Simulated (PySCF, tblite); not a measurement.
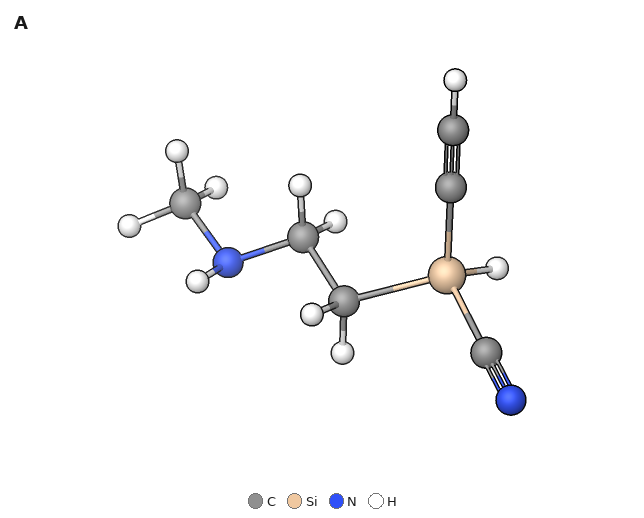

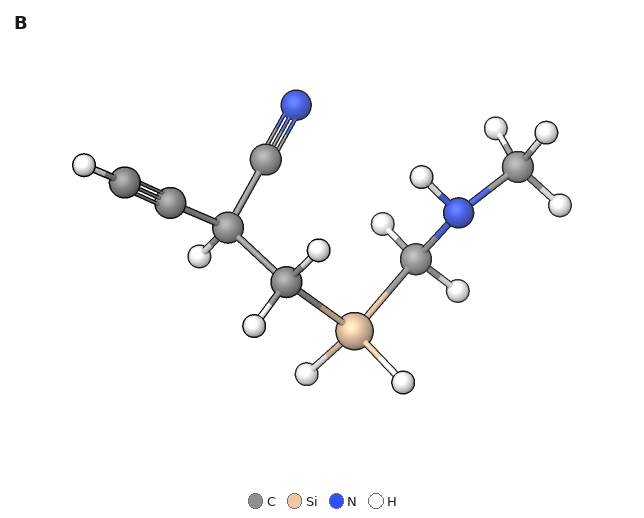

Two related species, optimised with GFN2-xTB; properties computed with PySCF 2.14.0. Both: charge 0, singlet.

Question: What are A and B?

Answer: A is C6H10N2Si (C#C[Si@@H](C#N)CCNC), B is C7H12N2Si (C#C[C@@H](C#N)C[SiH2]CNC).

Compare them. With PBE0/pcSseg-1: dipole moment (D), HOMO–LUMO gap (eV), HOMO energy (Kohn–Sham orbital) (eV), shielding of Si (ppm), Hirshfeld charge of Si (e), IAO charge of Si (e). With GFN2-xTB: mean Si–C length (Å), mean Si–H length (Å).

```json
{"quantity": "dipole moment (D)", "A": "4.63", "B": "2.46"}
{"quantity": "HOMO–LUMO gap (eV)", "A": "5.94", "B": "6.39"}
{"quantity": "HOMO energy (Kohn–Sham orbital) (eV)", "A": "−6.69", "B": "−6.37"}
{"quantity": "shielding of Si (ppm)", "A": "418.5", "B": "390.3"}
{"quantity": "Hirshfeld charge of Si (e)", "A": "0.43", "B": "0.34"}
{"quantity": "IAO charge of Si (e)", "A": "0.93", "B": "0.76"}
{"quantity": "mean Si–C length (Å)", "A": "1.875", "B": "1.908"}
{"quantity": "mean Si–H length (Å)", "A": "1.467", "B": "1.468"}
```

Each is one conformer, and GFN2-xTB frequency runs at these geometries show minima.

The geometry is semi-empirical. Around Si such bond lengths and angles can be off by a tenth of an ångström or more and by several degrees, and values that hang on the shape move with them.

Wall times with 19 to 22 atoms in the input: PBE0/pcSseg-1 NMR shielding in PySCF (2 runs), 48 to 67 s each. They ran on one thread of Arm Neoverse V2. Each time covers all that its run computed. The hosts were shared, so the times are rough.
